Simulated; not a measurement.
# What PN (built on the sites of a database entry of SbAs) distorts into

Wanted: the energy along a soft mode of PN (built on the sites of a database entry of SbAs) and the structure at the end.

Calculated with an electronic-structure code; DFT PBEsol, scalar-relativistic, plane waves, PAW.

The structure was built from a prototype and need not be the compound's stable phase.

## Step 1: The structure

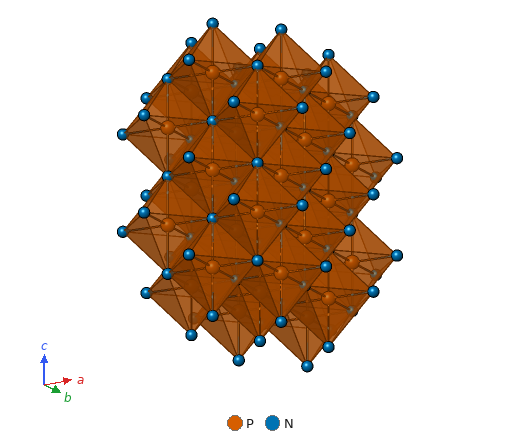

The starting structure, seen from a free direction (phosphorus orange, nitrogen blue). 1×2×2 cells are drawn. This picture shows the conventional cell, with its axes. Some periodic images of atoms are drawn too.

As a file:

```cif
data_structure
_symmetry_space_group_name_H-M 'Fm-3m'
_symmetry_Int_Tables_number 225
_cell_length_a 4.3077
_cell_length_b 4.3077
_cell_length_c 4.3077
_cell_angle_alpha 90.000
_cell_angle_beta 90.000
_cell_angle_gamma 90.000
_cell_volume 79.93
loop_
_atom_site_label
_atom_site_type_symbol
_atom_site_symmetry_multiplicity
_atom_site_Wyckoff_symbol
_atom_site_fract_x
_atom_site_fract_y
_atom_site_fract_z
_atom_site_occupancy
P1 P 4 b 0.00000 0.50000 0.00000 1
N1 N 4 a 0.00000 0.00000 0.00000 1
```

## Step 2: Phonons on a q mesh

The cell comes from relaxations at this level that are not shown. Stability and thermal properties need the whole zone. Linear response on a 4×4×4 q mesh gives force constants as far as a supercell of that size would.

input.yaml

```yaml
crystal:
  lattice:
    - [1.5230062315, 0.8793080578, 2.4870027869]
    - [-1.5230062315, 0.8793080578, 2.4870027869]
    - [0.0, -1.7586161155, 2.4870027869]
  atoms:
    - { symbol: P, position: [0.5, 0.5, 0.5] }
    - { symbol: "N", position: [0.0, 0.0, 0.0] }
kpoints:
  mp_grid: { grid: [12, 12, 12] }
hamiltonian:
  xc: pbesol
scf:
  occupations: { method: gaussian, width: 0.02 }
output:
  eigenvalues: true
phonons:
  method: dfpt
  qmesh: [4, 4, 4]
  temperatures: { t_max: 1000, t_step: 50 }
  qpath:
    path:
      - [[0.0, 0.0, 0.0], [0.4999925, 0.5, -7.5e-06], [0.62499625, 0.37500188, -5.63e-06]]
      - [[0.37500563, 5.63e-06, -0.375], [0.0, 0.0, 0.0], [0.50000375, 3.75e-06, 0.0], [0.5, 0.25000375, -0.25000375], [0.4999925, 0.5, -7.5e-06]]
    npoints: 10
```

Command:

```sh
$ dft run input.yaml --threads 4 --pin off --max-ram 7168MiB --backend cpu --events-out ev --progress --plain --runs-dir out
```

Numbers of over 12 decimals in the logs are rounded to 6 here.

What it wrote:

```text
Warning: 36 symmetry operations that the atoms keep within the bar at which the run's group was sought (crystal.symmetry.tolerance 1.0e-5, or twice it) were not taken beside the 12 unitary ones that the detection took (of a slab, those that keep its plane). If the more symmetric cell is meant, write the vectors of crystal.lattice to more decimals, or, with the positions in fractional coordinates, give it by lengths a [...]
Engine: dft, aarch64-unknown-linux-gnu
Pseudopotentials: kind: paw
Pseudopotential: P, paw, valence charge 5, recommended cutoff 420 eV (normal), P.paw
Pseudopotential: N, paw, valence charge 5, recommended cutoff 420 eV (normal), N.paw
Functional definition: PBEsol
  exchange = pbesol_x
  correlation = pbesol_c
Crystal: 2 atoms, lattice volume = 19.983 Å³
Basis set: ecut = 420 eV, 387 PW (Γ), exchange–correlation on 48×48×48 points (8 copies of the dense FFT grid, shifted against one another)
Bands: 9, of which v1, the nominal top of the filled ones, is band 5 counted from 1 (4 counted from 0)
Symmetry: 12 space group operations
k-points: 189 of 1728
Non-local potential: P, projectors of the file, l = 0: 2, l = 1: 2, l = 2: 2
Non-local potential: N, projectors of the file, l = 0: 2, l = 1: 2, l = 2: 1
PAW form: soft (Blöchl's): semilocal exchange-correlation on the pseudo side does not see the compensation charge
PAW frozen core: P, regenerated for the run's functional, and the local potential with it (the file was generated under x = pbe(κ = 0.804, μ = 0.219515), c = pbe(β = 0.066725))
PAW frozen core: N, regenerated for the run's functional, and the local potential with it (the file was generated under x = pbe(κ = 0.804, μ = 0.219515), c = pbe(β = 0.066725))
PAW one-centre angular grid: P, 110 points (default); XC on 64 Gauss nodes
PAW one-centre angular grid: N, 110 points (default); XC on 64 Gauss nodes
Initial density: superposition of atomic densities (neutral atoms: chi_scale 0, normalization atom), corrected by the library's trained network
Initial wavefunctions: pseudopotential atomic-orbital guess
Functional: x = pbesol(κ = 0.804, μ = 0.123457), c = pbesol(β = 0.046)
SCF iter   1: F=—  HF=-1116.655494 eV  |F-HF|=—  |Δ(HF+E_count)|=         —  Δρ=1.17e-2  dr2=2.71e-2  ethr=1.77e-3  ⟨swp⟩=6.2  Hψ=13525  notcnv=0
preconditioner: auto → none  [insulator: Δε(μ)=0.220 eV  Ē_g=13.065 eV  σ=0.020 eV  W_gap=1.00  n_scr=0 (ndim 8)  ℏωp=26.3 eV  f_vac=0.000  D(μ)=0.00/eV (n_scr^D=0)  ε∞_Penn≈5.0]
SCF iter   2: F=—  HF=-1116.650207 eV  |F-HF|=—  |Δ(HF+E_count)|=   5.29e-3  Δρ=4.82e-3  dr2=5.05e-3  ethr=2.71e-4  ⟨swp⟩=2.0  Hψ=3681  notcnv=0
SCF iter   3: F=—  HF=-1116.649047 eV  |F-HF|=—  |Δ(HF+E_count)|=   1.16e-3  Δρ=5.24e-4  dr2=5.38e-5  ethr=5.05e-5  ⟨swp⟩=2.7  Hψ=2808  notcnv=0
SCF iter   4: F=—  HF=-1116.649035 eV  |F-HF|=—  |Δ(HF+E_count)|=   1.18e-5  Δρ=3.54e-5  dr2=8.74e-8  ethr=5.38e-7  ⟨swp⟩=2.1  Hψ=2399  notcnv=0
SCF iter   5: F=—  HF=-1116.649034 eV  |F-HF|=—  |Δ(HF+E_count)|=   8.12e-7  Δρ=3.91e-6  dr2=2.44e-9  ethr=8.74e-10  ⟨swp⟩=2.3  Hψ=2637  notcnv=0
SCF iter   6: F=-1116.649034 eV  HF=-1116.649034 eV  |F-HF|=3.18e-12  |Δ(HF+E_count)|=  6.48e-10  Δρ=2.48e-7  dr2=5.94e-12  ethr=1.00e-12  ⟨swp⟩=4.4  Hψ=7886  notcnv=0
SCF 1 converged in 6 iterations: F = -1116.649034 eV  dr2 = 5.94e-12
  greatest PAW one-centre occupation: 0.872 electrons in one spin orbital (limit 2), on the P atom at site 0 (counted from 0), in its partial waves of l = 0
Initial density: read from a saved state, or passed on in memory by an earlier SCF of this step, an earlier step, the calling program or the single point that the run made first
iter 1 solved again at ethr=5.01e-9 eV; its pass at ethr=3.10e-3 eV (dr2=5.01e-7 eV) is discarded
SCF iter   1: F=—  HF=-1116.649034 eV  |F-HF|=—  |Δ(HF+E_count)|=         —  Δρ=2.85e-7  dr2=7.01e-12  ethr=5.01e-9  ⟨swp⟩=3.9  Hψ=19239  notcnv=0
eigensolver tolerance schedule: the retry pair's looser diagonalisation over-reported the residual by 71451.23 of it (diagonalisation noise at 0.13 of the residual, at the tolerance the schedule requests for it); recorded, not acted on — ethr = c·dr2/N_el stays at c = 1.0e-1
preconditioner: auto → none  [insulator: Δε(μ)=0.189 eV  Ē_g=13.087 eV  σ=0.020 eV  W_gap=1.00  n_scr=0 (ndim 8)  ℏωp=26.3 eV  f_vac=0.000  D(μ)=0.00/eV (n_scr^D=0)  ε∞_Penn≈5.0]
iter 2 did not close the SCF: its close was put off for the readings that it lacked (scf_convergence_deferred on its scf_iter line)
SCF iter   2: F=-1116.649034 eV  HF=-1116.649034 eV  |F-HF|=0.00e0  |Δ(HF+E_count)|=   4.19e-8  Δρ=1.49e-7  dr2=2.93e-12  ethr=1.00e-12  ⟨swp⟩=2.4  Hψ=2752  notcnv=0
iter 3 did not close the SCF: its close was put off for the readings that it lacked (scf_convergence_deferred on its scf_iter line)
SCF iter   3: F=-1116.649034 eV  HF=-1116.649034 eV  |F-HF|=4.55e-13  |Δ(HF+E_count)|=  9.09e-13  Δρ=6.13e-8  dr2=4.38e-13  ethr=1.00e-12  ⟨swp⟩=1.0  Hψ=1701  notcnv=0
iter 4 did not close the SCF: its close was put off for the readings that it lacked (scf_convergence_deferred on its scf_iter line)
SCF iter   4: F=-1116.649034 eV  HF=-1116.649034 eV  |F-HF|=2.27e-13  |Δ(HF+E_count)|=  2.27e-13  Δρ=7.32e-9  dr2=6.42e-15  ethr=1.00e-12  ⟨swp⟩=1.0  Hψ=1701  notcnv=0
iter 5 did not close the SCF: its close was put off for the readings that it lacked (scf_convergence_deferred on its scf_iter line)
SCF iter   5: F=-1116.649034 eV  HF=-1116.649034 eV  |F-HF|=0.00e0  |Δ(HF+E_count)|=  2.27e-13  Δρ=2.83e-9  dr2=1.26e-15  ethr=1.00e-12  ⟨swp⟩=1.0  Hψ=1701  notcnv=0
SCF iter   6: F=-1116.649034 eV  HF=-1116.649034 eV  |F-HF|=6.82e-13  |Δ(HF+E_count)|=  2.27e-13  Δρ=1.06e-9  dr2=1.86e-16  ethr=1.00e-12  ⟨swp⟩=1.0  Hψ=4168  notcnv=0
SCF 2 converged in 6 iterations: F = -1116.649034 eV  dr2 = 1.86e-16
k-points: 476 of 1728 (irreducible under 2 space group operations, time reversal used)
iter 1 solved again at ethr=4.55e-9 eV; its pass at ethr=3.10e-3 eV (dr2=4.55e-7 eV) is discarded
SCF iter   1: F=—  HF=-1116.649034 eV  |F-HF|=—  |Δ(HF+E_count)|=         —  Δρ=2.02e-7  dr2=8.17e-12  ethr=4.55e-9  ⟨swp⟩=3.4  Hψ=41635  notcnv=0  defer=940
preconditioner: auto → none  [insulator: Δε(μ)=0.189 eV  Ē_g=13.087 eV  n_scr=0 (ndim 8)  ℏωp=26.3 eV  f_vac=0.000  ε∞_Penn≈5.0]
SCF iter   2: F=-1116.649034 eV  HF=-1116.649034 eV  |F-HF|=2.02e-11  |Δ(HF+E_count)|=   1.54e-8  Δρ=3.35e-7  dr2=2.33e-11  ethr=1.00e-12  ⟨swp⟩=6.6  Hψ=21640  notcnv=0
SCF 3 converged in 2 iterations: F = -1116.649034 eV  dr2 = 2.33e-11
NSCF: frozen V_eff on 476 k-points
NSCF: frozen V_eff on 189 k-points
[...]
DFPT response loops at q = (0, 0, 0) (fractional): preconditioner auto → none (the input reference at scf.mixing.eps_inf says where Resta's filter doesn't serve); β = 0.50; Broyden in place of MSR1
NSCF: frozen V_eff on 1872 k-points
DFPT response loops at q = (0, 0, 0.25) (fractional): mixed as the last ones told, above
NSCF: frozen V_eff on 952 k-points
DFPT response loops at q = (0, 0, -0.5) (fractional): preconditioner auto → Resta (q_TF=auto, 2.431 Å⁻¹)  ε∞=17.8 (no band partly filled); β = 1.00, the filter's whole step (`scf.mixing.beta` (0.50) is not read by the response loops at its default; to damp them type it under 1.00, their step now; it binds the ground state too); Broyden in place of MSR1
NSCF: frozen V_eff on 3456 k-points
DFPT response loops at q = (0, 0.25, 0.25) (fractional): preconditioner auto → none (the input reference at scf.mixing.eps_inf says where Resta's filter doesn't serve); β = 0.50; Broyden in place of MSR1
NSCF: frozen V_eff on 3456 k-points
DFPT response loops at q = (0, 0.25, -0.5) (fractional): preconditioner auto → Resta (q_TF=auto, 2.431 Å⁻¹)  ε∞=17.8 (no band partly filled); β = 1.00, the filter's whole step (`scf.mixing.beta` (0.50) is not read by the response loops at its default; to damp them type it under 1.00, their step now; it binds the ground state too); Broyden in place of MSR1
NSCF: frozen V_eff on 3456 k-points
DFPT response loops at q = (0, 0.25, -0.25) (fractional): mixed as the last ones told, above
NSCF: frozen V_eff on 1736 k-points
DFPT response loops at q = (0, -0.5, -0.5) (fractional): mixed as the last ones told, above
NSCF: frozen V_eff on 1872 k-points
DFPT response loops at q = (0.25, 0.25, 0.25) (fractional): preconditioner auto → none (the input reference at scf.mixing.eps_inf says where Resta's filter doesn't serve); β = 0.50; Broyden in place of MSR1
NSCF: frozen V_eff on 1872 k-points
DFPT response loops at q = (0.25, 0.25, -0.5) (fractional): preconditioner auto → Resta (q_TF=auto, 2.431 Å⁻¹)  ε∞=17.8 (no band partly filled); β = 1.00, the filter's whole step (`scf.mixing.beta` (0.50) is not read by the response loops at its default; to damp them type it under 1.00, their step now; it binds the ground state too); Broyden in place of MSR1
NSCF: frozen V_eff on 1872 k-points
DFPT response loops at q = (0.25, 0.25, -0.25) (fractional): mixed as the last ones told, above
NSCF: frozen V_eff on 3456 k-points
DFPT response loops at q = (0.25, -0.5, -0.5) (fractional): mixed as the last ones told, above
NSCF: frozen V_eff on 3456 k-points
DFPT response loops at q = (0.25, -0.5, -0.25) (fractional): mixed as the last ones told, above
NSCF: frozen V_eff on 952 k-points
DFPT response loops at q = (-0.5, -0.5, -0.5) (fractional): mixed as the last ones told, above
SCF converged after 6 iterations
Free energy (F): -1116.649034 eV
Harris-Foulkes:  -1116.649034 eV  (|F-HF|=3.18e-12)
Internal energy: -1116.649034 eV  (E = F + TS)
E sigma→0 (E₀):  -1116.649034 eV
Fermi energy:    12.717945 eV
--- Per-component energies (eV) ---
  E_band       = 40.927875
  E_kinetic    = 196.725660
  E_local      = -173.787508  (includes V_loc(G=0)·N_el)
  E_nonlocal   = 80.276300
  E_hartree    = 49.706901
  E_xc         = -120.096062
  E_vxc        = -136.254663  (∫ρ·V_xc dr)
  E_paw        = -675.324899  (= ΣΔE_a)
  E_vpaw       = -25.445791  (= ΣTr[D̂ρ^β])
  E_aug_tail   = 0.000086  (compensation charges beyond the density's cutoff)
  E_ewald      = -474.223707
  E_core_change = 0.074195  (= ΣΔE_core)
  E_smearing   = -0.000000  (= −TS)
  E_closure    = 0.000000  (closes the sum)
  Σ components = -1116.649034   (vs F -1116.649034, Δ=0.00e0)
--- Band table (eV; the first three rows and the last of 189) ---
  k-point 0: bands = ["-7.6955", "8.1315", "8.8851", "8.8851", "8.8854", "17.9070", "17.9071", "17.9071", "20.1695"]
  k-point 1: bands = ["-7.5597", "6.8363", "8.8639", "8.8641", "9.9089", "17.3551", "17.3551", "17.4152", "20.2123"]
  k-point 2: bands = ["-7.1561", "5.0498", "8.8171", "8.8174", "10.8969", "16.2253", "16.2253", "16.4686", "20.3299"]
  k-point 188: bands = ["-4.1082", "-0.9699", "8.8058", "8.8058", "12.0530", "13.2538", "13.2538", "14.2921", "22.3380"]
--- Phonons (Γ-DFPT): 4 representative perturbations + reference (Σ response iterations 11) ---
  ASR residual: 1.564e-4 → 0.000e0 eV/Å²; symmetrization residual: 4.201e-7 eV/Å²
  ASR residual per site (eV/Å²): 1.56e-4 7.24e-5
  Γ frequencies (cm⁻¹): -544.92 -544.92 -544.89 0.00 0.00 0.00
--- Phonons (arbitrary-q DFPT): 13 irreducible q on the 4×4×4 mesh ---
  q = [0.0000, 0.0000, 0.0000] (star 1, of the zone-centre solve; hermiticity 7.98e-8, symmetrization 2.74e-11): -544.92 -544.92 -544.89 0.00 0.00 0.00
  q = [0.0000, 0.0000, 0.2500] (star 6, 6 solved perturbations on 936 of 1728 k-point pairs; hermiticity 2.86e-8, symmetrization 9.86e-15): -172.81 -172.78 173.69 173.70 202.45 409.45
  q = [0.0000, 0.0000, -0.5000] (star 3, 6 solved perturbations on 476 of 1728 k-point pairs; hermiticity 8.65e-9, symmetrization 7.61e-15): 116.33 116.35 300.79 300.79 319.45 490.03
  q = [0.0000, 0.2500, 0.2500] (star 6, 4 solved perturbations in 5328 linear systems a pass and spin channel, the states on 1728 of 1728 k-point pairs; hermiticity 8.27e-8, symmetrization 3.53e-10): -456.94 -456.92 35.27 178.70 178.70 392.96
  q = [0.0000, 0.2500, -0.5000] (star 12, 6 solved perturbations on 1728 of 1728 k-point pairs: no pair is spared here; hermiticity 4.97e-8, symmetrization 2.09e-15): -322.77 -294.22 -155.49 251.90 291.86 410.41
  q = [0.0000, 0.2500, -0.2500] (star 6, 4 solved perturbations in 5208 linear systems a pass and spin channel, the states on 1728 of 1728 k-point pairs; hermiticity 4.25e-8, symmetrization 1.92e-10): -452.69 -54.33 256.65 268.06 273.50 430.17
  q = [0.0000, -0.5000, -0.5000] (star 3, 4 solved perturbations in 2688 linear systems a pass and spin channel, the states on 868 of 1728 k-point pairs; hermiticity 1.28e-7, symmetrization 2.63e-10): -469.30 -469.28 -456.04 268.43 268.44 387.29
  q = [0.2500, 0.2500, 0.2500] (star 2, 4 solved perturbations in 2600 linear systems a pass and spin channel, the states on 936 of 1728 k-point pairs; hermiticity 3.61e-8, symmetrization 2.12e-10): -172.80 -172.80 173.70 173.70 202.49 409.46
  q = [0.2500, 0.2500, -0.5000] (star 6, 6 solved perturbations on 936 of 1728 k-point pairs; hermiticity 7.47e-8, symmetrization 3.97e-15): -452.69 -54.34 256.65 268.10 273.50 430.17
  q = [0.2500, 0.2500, -0.2500] (star 6, 6 solved perturbations on 936 of 1728 k-point pairs; hermiticity 9.07e-8, symmetrization 1.17e-14): -322.77 -294.24 -155.41 251.90 291.85 410.41
  q = [0.2500, -0.5000, -0.5000] (star 6, 4 solved perturbations in 5328 linear systems a pass and spin channel, the states on 1728 of 1728 k-point pairs; hermiticity 5.23e-8, symmetrization 1.56e-10): -322.77 -294.23 -155.43 251.90 291.88 410.40
  q = [0.2500, -0.5000, -0.2500] (star 6, 4 solved perturbations in 5208 linear systems a pass and spin channel, the states on 1728 of 1728 k-point pairs; hermiticity 1.34e-7, symmetrization 3.47e-10): -460.16 -460.11 225.65 284.30 330.06 330.07
  q = [-0.5000, -0.5000, -0.5000] (star 1, 4 solved perturbations in 1330 linear systems a pass and spin channel, the states on 476 of 1728 k-point pairs; hermiticity 2.42e-10, symmetrization 1.21e-10): 116.34 116.34 300.80 300.80 319.51 490.02
  sum rule: each row above includes the acoustic sum rule's correction from the zone centre's row sums; it moved no ω² by more than (1.19 cm⁻¹)²
  mesh force constants: q→R imaginary residual 1.35e-17; ASR residual 1.564e-4 → 0.000e0 eV/Å²; symmetrization residual 2.665e-15 eV/Å²
  interpolated dispersion: 62 rows × 6 modes
  density of states and harmonic sums: on the 28×28×28 q-mesh, interpolated from the force constants of a 4×4×4 supercell (no non-analytic term)
  largest difference from the sums on the solved wave vectors: F 2.75e-2 eV, S 4.16e-5 and C_V 1.40e-5 eV/K
  zero-point energy: 0.065151 eV/cell   skipped modes (ω ≤ 0): 4471, of them read as no rigid motion or as one in doubt: 4468 (2.196e0 modes/cell left out, lowest -544.92 cm⁻¹)   left out of the sums: 3.66e-1 of the cell's modes: C_V's classical limit lies that fraction below 3 k_B per atom; for a crystal, a wire or a layer, F and S can be off by more, and a phonons.interpolated_qmesh denser along its periods is the remedy for the sampling
```

The job ended after 3.6 min (4 threads of Arm Neoverse V1, shared host; peak memory 1 GiB; 14 min of CPU time).

The column dr2 measures how far the density is from self-consistency, as an energy; F and HF (Harris–Foulkes) agree once it is small.

Numbers from this step:

* gap on the k-mesh: 0.1887 eV
* volume per atom: 9.992 Å³
* sum-rule residual before enforcement: 1.56e-4 eV/Å²
* lowest frequency on the path: -544.9 cm⁻¹
* point group: -3m
* highest frequency on the path or at a solved wavevector: 512.5 cm⁻¹
* highest optical mode at the zone centre (no LO-TO term): -544.9 cm⁻¹
* lowest optical zone-centre mode: -544.9 cm⁻¹
* lowest mode on the q mesh (acoustic modes at Γ apart): -544.9 cm⁻¹

Frequencies (cm⁻¹) solved at each irreducible wavevector; negative means imaginary. Frequencies by wavevector, by row:

```tsv
q in reciprocal lattice units	star	mode 1	mode 2	mode 3	mode 4	mode 5	mode 6
0 0 0	1	-544.9	-544.9	-544.9	0	0	0
0 0 0.25	6	-172.8	-172.8	173.7	173.7	202.4	409.4
0 0 -0.5	3	116.3	116.3	300.8	300.8	319.4	490
0 0.25 0.25	6	-456.9	-456.9	35.3	178.7	178.7	393
0 0.25 -0.5	12	-322.8	-294.2	-155.5	251.9	291.9	410.4
0 0.25 -0.25	6	-452.7	-54.3	256.6	268.1	273.5	430.2
0 -0.5 -0.5	3	-469.3	-469.3	-456	268.4	268.4	387.3
0.25 0.25 0.25	2	-172.8	-172.8	173.7	173.7	202.5	409.5
0.25 0.25 -0.5	6	-452.7	-54.3	256.6	268.1	273.5	430.2
0.25 0.25 -0.25	6	-322.8	-294.2	-155.4	251.9	291.9	410.4
0.25 -0.5 -0.5	6	-322.8	-294.2	-155.4	251.9	291.9	410.4
0.25 -0.5 -0.25	6	-460.2	-460.1	225.7	284.3	330.1	330.1
-0.5 -0.5 -0.5	1	116.3	116.3	300.8	300.8	319.5	490
```

Interpolated from a 4×4×4 q mesh, without the LO-TO term. The phonon branches at the labelled points (cm⁻¹):

```tsv
point	branch 1	branch 2	branch 3	branch 4	branch 5	branch 6
Γ	-545	-545	-545	0	0	0
X	-469	-469	-456	268	268	387
U	-479	-298	-133	252	322	366
jump to K	-479	-298	-133	252	322	366
Γ	-545	-545	-545	0	0	0
L	116	116	301	301	319	490
W	-460	-460	226	284	330	330
X	-469	-469	-456	268	268	387
```

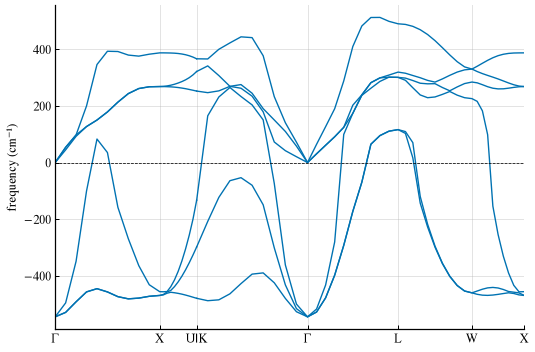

Phonon branches along the path.

Symmetry leaves 13 wavevectors to solve. The lowest mode among them, the acoustic zeros apart, lies at Γ and is imaginary, 544.9i cm⁻¹, so the energy falls along it.

## Step 3: The mode frozen in, largest atomic shift 0 Å

The mode followed lies at Γ with frequency 544.9i cm⁻¹ and is 3-fold degenerate, the softest among the wavevectors solved. At small amplitude the distorted cell has space group no. 44 by a symmetry search on the positions. The undistorted cell that holds it gives the zero of energy on the same k mesh.

input.yaml, the sections that differ from step 2:

```yaml
output:
  forces: true
  stress: true
  eigenvalues: true
# crystal, kpoints, hamiltonian, scf: as in step 2
# phonons: removed
```

What it wrote:

```text
[...]
Crystal: 2 atoms, lattice volume = 19.983 Å³
Basis set: ecut = 420 eV, 387 PW (Γ), exchange–correlation on 48×48×48 points (8 copies of the dense FFT grid, shifted against one another)
Bands: 9, of which v1, the nominal top of the filled ones, is band 5 counted from 1 (4 counted from 0)
Symmetry: 12 space group operations
[...]
Free energy (F): -1116.649034 eV
[...]
Internal energy: -1116.649034 eV  (E = F + TS)
E sigma→0 (E₀):  -1116.649034 eV
Fermi energy:    12.717945 eV
[...]
--- Stress (GPa, compression-positive) ---
       -0.006206       0.000000       0.000000
        0.000000      -0.006206       0.000000
        0.000000       0.000000      -0.001709
  P = ⅓ Tr σ = -0.0047 GPa (-0.047 kbar)
--- Band table (eV; the first three rows and the last of 189) ---
[...]
[key lines of the parts left out:]
SCF converged after 6 iterations
```

It took 0.84 s on 4 threads; peak memory 0.31 GiB.

This step gave:

```yaml
pressure: -0.004707 GPa
energy_from_the_undistorted_cell: 0 meV/atom
```

The run ends at a pressure of 0.00 GPa.

(Continued in part 2 of 3.)

[Logs are printed without paths, hosts, clocks, repeated set-up lines and the standing remarks that a program may print on its own settings, such as how far it seeks lower states.]

[Hosts, paths, dates, database ids (printed as entryN), source tags and the programs' standing remarks are cut or masked in the printed files.]
